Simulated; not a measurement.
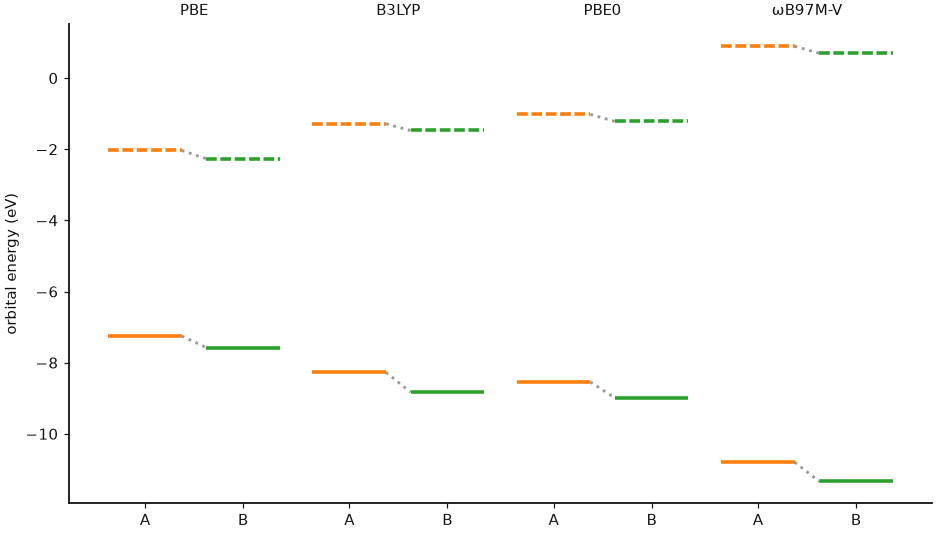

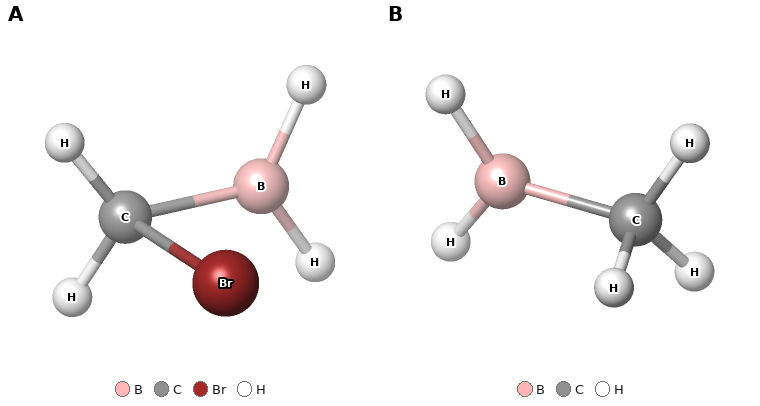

One change: A, CH₄BBr (SMILES BCBr), becomes B, CH₅B (SMILES BC). Br on C is replaced by H. HOMO (solid) and LUMO (dashed) computed in def2-TZVPP at PBE0-D4/def2-TZVP geometries, both minima by their frequencies, gas phase. Empty levels above zero depend strongly on the basis.

**What does the change do to HOMO and LUMO?**

PBE: the HOMO falls by 0.32 eV, the LUMO falls by 0.23 eV, and the separation goes from 5.22 to 5.31 eV. B3LYP: the HOMO falls by 0.56 eV, the LUMO falls by 0.19 eV, and the separation goes from 6.98 to 7.35 eV. PBE0: the HOMO falls by 0.45 eV, the LUMO falls by 0.20 eV, and the separation goes from 7.52 to 7.77 eV. ωB97M-V: the HOMO falls by 0.54 eV, the LUMO falls by 0.19 eV, and the separation goes from 11.69 to 12.04 eV.

**Do the functionals agree on the effect?**

They agree on the direction for both levels; the HOMO shift lies between −0.56 and −0.32 eV and the LUMO shift between −0.23 and −0.19 eV, while the separations themselves differ by up to 6.7 eV between functionals.
